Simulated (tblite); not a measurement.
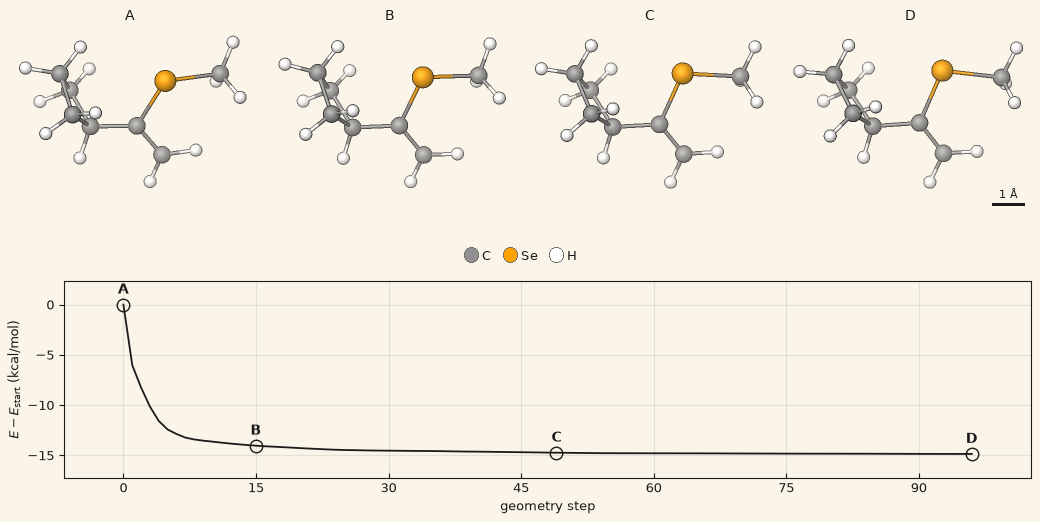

Frames of a relaxation of C7H12Se, marked on the history of the run. Style: ball-and-stick. Shown at a tilt.

The calculation used tblite, GFN2-xTB geometry optimisation, gas phase. 

**What happens along the run?**

The largest move after the best rigid fit is that of the Se atom, 0.55 Å. By element the largest moves are Se 0.55 Å, H 0.40 Å, C 0.20 Å. Some distances before and after: C–C 1.486 → 1.545 Å, C–H 1.130 → 1.087 Å, C–C 1.504 → 1.534 Å, C–H 1.099 → 1.075 Å. Bond angles that change, for instance: C–C–C 107.2° → 115.7°, C–C–H 116.0° → 123.5°, C–C–Se 115.1° → 122.3°. Among other motions, torsion angles change about C–Se by about 25°, C–Se by about 20°. After 96 geometry steps the energy has fallen by 14.9 kcal/mol. The run took 2.6 s on 1 thread of Intel(R) Xeon(R) Processor @ 2.50GHz, with other jobs on the host. From step 0 to 15: an H atom moves most (0.18 Å), energy −14.0 kcal/mol. From step 15 to 49: Se and H atoms move most (0.21 Å), energy −0.70 kcal/mol. From step 49 to 96: Se and H atoms move most (0.20 Å), energy −0.12 kcal/mol.

```
step  E − E(0), kcal/mol
   0                0.00
   1               -6.02
   2               -8.25
   3              -10.14
   4              -11.58
   5              -12.42
   6              -12.87
   7              -13.22
   8              -13.41
   9              -13.53
  10              -13.62
  15              -14.03
  19              -14.23
  24              -14.44
  28              -14.51
  33              -14.55
  37              -14.59
  42              -14.65
  46              -14.69
  51              -14.75
  55              -14.78
  60              -14.79
  64              -14.79
  69              -14.81
  73              -14.82
  78              -14.83
  82              -14.83
  87              -14.84
  91              -14.85
  96              -14.85
```
